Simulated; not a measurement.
## Electronic structure of CHClSn (SMILES Cl[CH]=[Sn]) (triplet) in real space

The calculation's input:

```
basis:
  gaussian:
    orbitals: def2-TZVPD
crystal:
  periodic: [false, false, false]
  atoms:
    - {symbol: C, position_ang: [1.746806, 1.394735, 0.389778]}
    - {symbol: Cl, position_ang: [0.209332, 1.033820, -0.279448]}
    - {symbol: Sn, position_ang: [3.290609, 2.544974, -0.616399]}
    - {symbol: H, position_ang: [1.829920, 0.958461, 1.396810]}
magnetization:
  spin_polarized: true
  initial_magnetization: 2
hamiltonian:
  xc: {name: PBE0}
output:
  forces: true
  orbitals: {seedname: orbitals}
```

Command:

```sh
dft run input.yaml --threads 1 --pin off --max-ram 2610MiB --events-out events.jsonl --progress --plain --runs-dir runs
```

Geometry: PBE0-D3(BJ)/def2-SVP; core potentials replace the inner electrons of Sn.

Theory: isolated molecule in a Gaussian basis; Kohn-Sham density functional theory, functional PBE0.

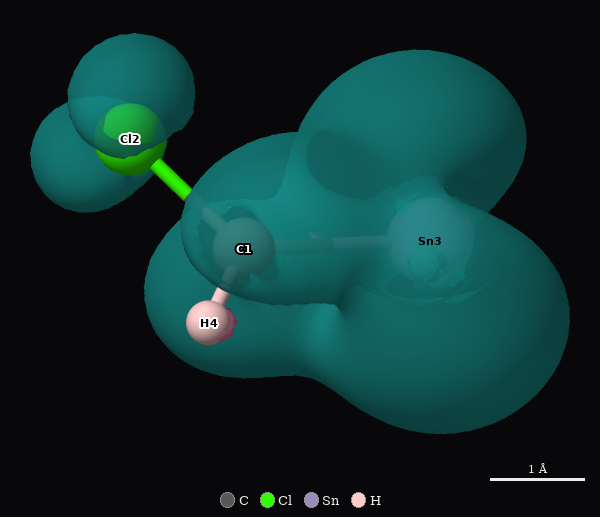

Figure 1. Isosurfaces of the spin density (α minus β) at +0.02 (teal) and −0.02 e/Å³ (pink), seen at an oblique angle.

> Where is the unpaired spin?

The unpaired spin (2 electrons) lies mostly on Sn3 (about 1.1), C1 (about 0.6) and Cl2 (about 0.2), in electrons by Hirshfeld's partition.

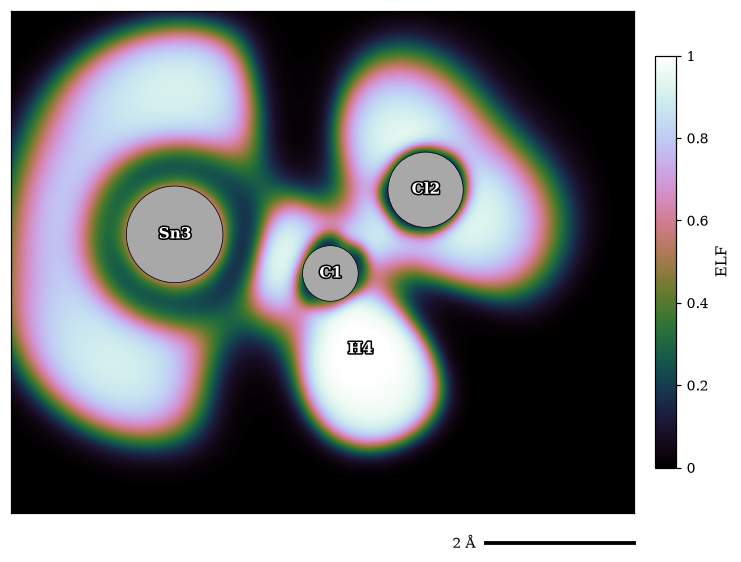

Figure 2. Electron localisation function on the molecular plane. Grey discs cover the atomic cores.

> Read the bonding off the picture.

The section cuts through C, Cl, Sn and H sites.
C–Cl (1.72 Å): the ELF peaks at about 0.85 between the atoms; a shared electron pair.
C–Sn (2.17 Å): the ELF peaks at about 0.95 in the valence shell of C, 0.7 Å from its nucleus, and drops to about 0.15 between the two atoms.
C–H (1.10 Å): the ELF climbs to about 1 towards the hydrogen, as it does in any bond to H; an ordinary covalent bond to hydrogen.
The ELF also peaks beside Cl2, away from the bonds: non-bonding electrons, paired or unpaired.

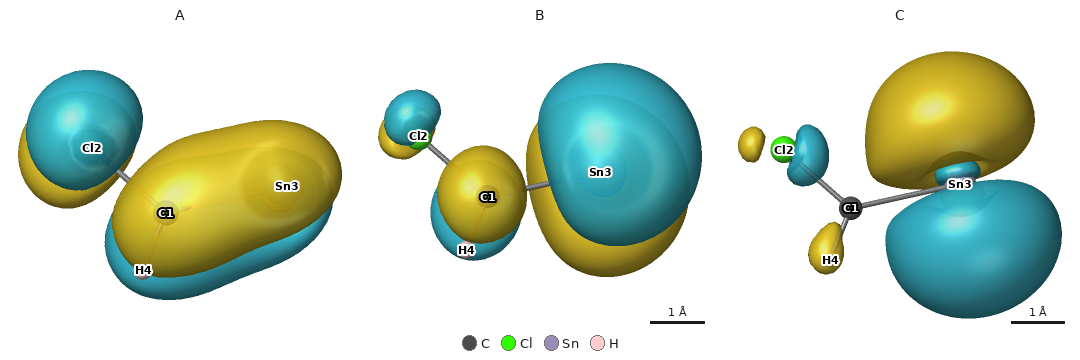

Figure 3. Three frontier orbitals at ±0.08 Å⁻³ᐟ² (yellow and cyan are the two phases), in no order.

> Order the three orbitals by energy and name them. All are α orbitals.

A is the HOMO−1 (α) (−6.59 eV). By Hirshfeld shares it lies mainly on C1 (about 45 %), Cl2 (about 30 %) and Sn3 (about 20 %); it changes sign across the molecular plane (π type); π-bonding across C1–Sn3; π-antibonding (a node) across C1–Cl2. C is the HOMO (α) (−4.89 eV). It lies mainly on Sn3 (about 90 %); it is symmetric in the molecular plane (an in-plane orbital: σ, lone-pair or in-plane π type). B is the LUMO (α) (−2.54 eV). Its weight (Hirshfeld) is mainly on Sn3 (about 80 %) and C1 (about 15 %); it changes sign across the molecular plane (π type).

> What is the gap between the highest occupied and lowest empty α orbitals?

2.35 eV between the orbital energies.

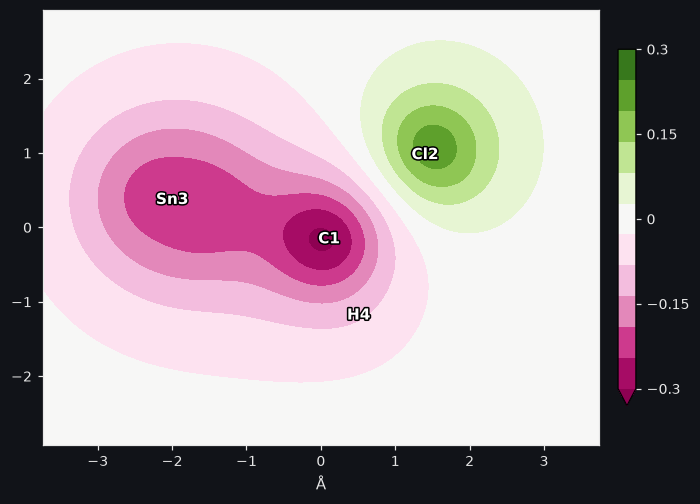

Figure 4. The LUMO (β) on a plane 0.8 Å above the molecular plane (values in Å⁻³ᐟ²; the overall sign is arbitrary).

> Describe this orbital and give its energy.

Its weight (Hirshfeld) is mainly on Sn3 (about 55 %), C1 (about 30 %) and Cl2 (about 10 %); it changes sign across the molecular plane (π type); π-bonding across C1–Sn3; π-antibonding (a node) across C1–Cl2. Its energy is −3.34 eV.

The run behind this (4 atoms in its input) needed 30 s of wall time on one thread of AMD EPYC (Zen 3). The host was shared, so the time is rough. The program was a development build.
